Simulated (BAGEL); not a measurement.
# C3H4O (SMILES OC1C=C1) at HF/3-21G (density fitting with qzvpp-jkfit)

What is the energy change on altering one bond length of C3H4O at HF/3-21G (density fitting with qzvpp-jkfit)? 

The calculation is run with BAGEL 1.2.2.

## (1) The system as given

C3H4O has 8 atoms, charge 0, and is taken as a singlet. SMILES: `OC1C=C1`. The shape is that of a PBE0-D4/def2-TZVP optimisation. This is one conformer, not always the lowest.

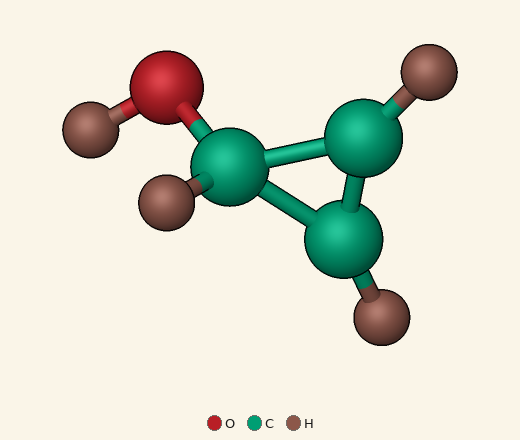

Viewed from a chosen angle; oxygen red, carbon teal, hydrogen brown.

## (2) A single-point energy at HF/3-21G (density fitting with qzvpp-jkfit)

Input file calc.json:

```json
{ "bagel" : [

{
  "title" : "molecule",
  "basis" : "3-21g",
  "df_basis" : "qzvpp-jkfit",
  "angstrom" : true,
  "geometry" : [
    { "atom" : "O", "xyz" : [      -0.597200,       0.916700,      -1.111900 ] },
    { "atom" : "C", "xyz" : [      -0.057900,       0.464200,       0.105400 ] },
    { "atom" : "C", "xyz" : [       1.028700,      -0.519500,       0.034500 ] },
    { "atom" : "C", "xyz" : [      -0.111200,      -0.974700,       0.451300 ] },
    { "atom" : "H", "xyz" : [      -1.441500,       1.337200,      -0.929800 ] },
    { "atom" : "H", "xyz" : [      -0.069800,       1.234900,       0.878700 ] },
    { "atom" : "H", "xyz" : [       2.052300,      -0.702700,      -0.248500 ] },
    { "atom" : "H", "xyz" : [      -0.711100,      -1.813300,       0.764600 ] }
  ]
},

{
  "title" : "hf"
},

{
  "title" : "print",
  "file" : "orbitals.molden",
  "orbitals" : true
}

]}
```

The run is started by

```bash
BAGEL_NUM_THREADS=1 BAGEL calc.json > calc.out
```

What it wrote:

```text
* using 1 threads per process

  ===============================================================
  ===============================================================

  *** Geometry ***

  { "atom" : "O", "xyz" : [     -1.128544,      1.732312,     -2.101186 ] },
  { "atom" : "C", "xyz" : [     -0.109415,      0.877211,      0.199177 ] },
  { "atom" : "C", "xyz" : [      1.943961,     -0.981713,      0.065196 ] },
  { "atom" : "C", "xyz" : [     -0.210138,     -1.841916,      0.852833 ] },
  { "atom" : "H", "xyz" : [     -2.724040,      2.526942,     -1.757067 ] },
  { "atom" : "H", "xyz" : [     -0.131903,      2.333623,      1.660502 ] },
  { "atom" : "H", "xyz" : [      3.878285,     -1.327911,     -0.469597 ] },
  { "atom" : "H", "xyz" : [     -1.343784,     -3.426640,      1.444885 ] },

  Number of auxiliary basis functions:      374

  Since a DF basis is specified, we compute 2- and 3-index integrals:
    o Being stored without compression. Storage requirement is 0.006 GB

  Number of basis functions:       44
  Number of electrons      :       30

    * METHOD: MOLECULE                             0.09

  *** RHF ***

  === Nuclear Repulsion ===
   109.8352631102

      * DIIS with orbital gradients will be used.

  === RHF iteration (3-21g) ===
      0       -189.49331943          0.02576151           0.01
      1       -189.57687688          0.01195029           0.01
      2       -189.59548986          0.00245769           0.01
      3       -189.59659689          0.00041551           0.01
      4       -189.59663906          0.00011429           0.01
      5       -189.59664330          0.00004203           0.01
      6       -189.59664366          0.00001749           0.01
      7       -189.59664376          0.00000344           0.01
      8       -189.59664377          0.00000118           0.01
      9       -189.59664377          0.00000055           0.01
     10       -189.59664377          0.00000018           0.01
     11       -189.59664377          0.00000006           0.01
     12       -189.59664377          0.00000002           0.02
     13       -189.59664377          0.00000001           0.02
    * SCF iteration converged.

    * Permanent dipole moment:
           (    0.263873,     0.132069,    -0.680532) a.u.

    * METHOD: HF                                   0.26

    * METHOD: PRINT                                0.00

  ===============================================================
```

It took 0.51 s on 1 thread of Intel Xeon 6975P-C (Granite Rapids), shared host.

## (3) The distorted shape at the same level

Input file calc.json:

```json
{ "bagel": [

{
  "title": "molecule",
  "basis": "3-21g",
  "df_basis": "qzvpp-jkfit",
  "angstrom": "true",
  "geometry": [
    { "atom": "O", "xyz": [   -0.587680,    0.300148,   -1.730532 ] },
    { "atom": "C", "xyz": [   -0.048380,   -0.152352,   -0.513232 ] },
    { "atom": "C", "xyz": [    1.038220,   -1.136052,   -0.584132 ] },
    { "atom": "C", "xyz": [   -0.101680,   -1.591252,   -0.167332 ] },
    { "atom": "H", "xyz": [   -1.431980,    0.720648,   -1.548432 ] },
    { "atom": "H", "xyz": [   -0.069800,    1.234900,    0.878700 ] },
    { "atom": "H", "xyz": [    2.061820,   -1.319252,   -0.867132 ] },
    { "atom": "H", "xyz": [   -0.701580,   -2.429852,    0.145968 ] }
  ]
},
{
  "title": "hf"
},
{
  "title": "print",
  "file": "orbitals.molden",
  "orbitals": "true"
}

]}
```

The run is started by

```bash
BAGEL_NUM_THREADS=1 BAGEL calc.json > calc.out
```

What it wrote:

```text
* using 1 threads per process

  ===============================================================
  ===============================================================

  *** Geometry ***

  { "atom" : "O", "xyz" : [     -1.110554,      0.567198,     -3.270232 ] },
  { "atom" : "C", "xyz" : [     -0.091425,     -0.287904,     -0.969868 ] },
  { "atom" : "C", "xyz" : [      1.961951,     -2.146827,     -1.103850 ] },
  { "atom" : "C", "xyz" : [     -0.192147,     -3.007030,     -0.316212 ] },
  { "atom" : "H", "xyz" : [     -2.706050,      1.361827,     -2.926112 ] },
  { "atom" : "H", "xyz" : [     -0.131903,      2.333623,      1.660502 ] },
  { "atom" : "H", "xyz" : [      3.896275,     -2.493025,     -1.638642 ] },
  { "atom" : "H", "xyz" : [     -1.325794,     -4.591755,      0.275840 ] },

  Number of auxiliary basis functions:      374

  Since a DF basis is specified, we compute 2- and 3-index integrals:
    o Being stored without compression. Storage requirement is 0.006 GB

  Number of basis functions:       44
  Number of electrons      :       30

    * METHOD: MOLECULE                             0.09

  *** RHF ***

  === Nuclear Repulsion ===
   107.1876075445

      * DIIS with orbital gradients will be used.

  === RHF iteration (3-21g) ===
      0       -189.35727360          0.02495180           0.01
      1       -189.43545707          0.01275816           0.01
      2       -189.45661776          0.00265957           0.01
      3       -189.45818211          0.00046914           0.01
      4       -189.45825247          0.00017626           0.02
      5       -189.45826380          0.00004602           0.02
      6       -189.45826437          0.00002211           0.01
      7       -189.45826447          0.00000492           0.01
      8       -189.45826448          0.00000143           0.01
      9       -189.45826448          0.00000066           0.01
     10       -189.45826448          0.00000020           0.01
     11       -189.45826448          0.00000008           0.01
     12       -189.45826448          0.00000003           0.01
     13       -189.45826448          0.00000001           0.01
     14       -189.45826448          0.00000000           0.02
    * SCF iteration converged.

    * Permanent dipole moment:
           (    0.233468,     0.773894,    -0.141120) a.u.

    * METHOD: HF                                   0.29

    * METHOD: PRINT                                0.00

  ===============================================================
```

It took 0.57 s on 1 thread of Intel Xeon 6975P-C (Granite Rapids), shared host.

## (4) Summary of results

At HF/3-21G (density fitting with qzvpp-jkfit):

| quantity | value |
| --- | --- |
| first shape: total energy | -189.59664 Eh |
| first shape: dipole moment | 1.89 D |
| first shape: HOMO energy | -10.30 eV |
| first shape: LUMO energy | 4.76 eV |
| first shape: HOMO–LUMO gap | 15.06 eV |
| distorted shape: total energy | -189.45826 Eh |
| distorted shape: dipole moment | 2.09 D |
| distorted shape: HOMO energy | -8.85 eV |
| distorted shape: LUMO energy | 3.11 eV |
| distorted shape: HOMO–LUMO gap | 11.96 eV |
| energy change with the C2–H6 bond stretched from 1.092 to 1.965 Å | 3.765 eV |

With the C2–H6 bond stretched from 1.092 to 1.965 Å the energy rises by 3.77 eV (363 kJ/mol). The first shape isn't relaxed at this level, so the change isn't measured from a minimum. A restricted reference can't describe the breaking bond well at this length.
